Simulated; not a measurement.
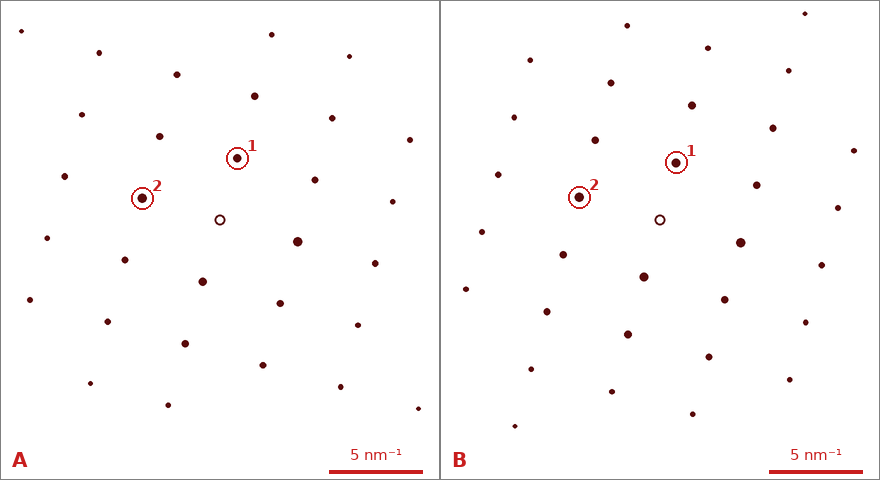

Kinematic electron diffraction patterns (120 kV, B = 0.5 Å², same scale) along [011] of the run's own cell, for the start and the end of one relaxation of HfBe with the program, DFT PBE, scalar-relativistic, plane waves, PAW. k mesh 20×20×14. The start is a generated model structure, and the relaxation ends in the nearest stationary point of its symmetry, not necessarily the ground state. Spot 1 is -1 0 0 and spot 2 is 0 -1 1 in both.

Start structure:

```
Hf Be
1.0
     2.89207    0.00000    0.00000
     0.00000    2.89207    0.00000
     0.00000    0.00000    3.79068
Hf Be
1 1
Direct
  0.50000 0.50000 0.50000
  0.00000 0.00000 0.00000
```

Q: Which pattern belongs to the start structure, and which to the relaxed one?

A: A is the start: its cell gives d(1) = 2.892 Å, d(2) = 2.299 Å and an angle of 90.0°. B is the relaxed structure, with d(1) = 3.122 Å (+8.0 %), d(2) = 2.208 Å (-4.0 %) and 90.0°.

Q: What did the relaxation do to the structure and the energy?

A: The volume changed by -4.0 % to 15.22 Å³ an atom; the fractional coordinates hardly changed; the space group went from P4/mmm (No. 123) to Pm-3m (No. 221); the free energy fell by 140 meV an atom. Relaxed cell: a = 3.122 Å, b = 3.122 Å, c = 3.122 Å, α = 90.00°, β = 90.00°, γ = 90.00°.

Timing: the PBE cell relaxation behind this (2 atoms in its input) needed 2.1 min of wall time on one thread of AMD EPYC 7B13 (Zen 3), with a peak memory of 0.61 GiB. Command: `dft run input.yaml --threads 1 --pin off --max-ram 2560MiB --backend cpu --events-out ev --progress --plain --runs-dir out`. The host was shared with other jobs. The program was a development build.
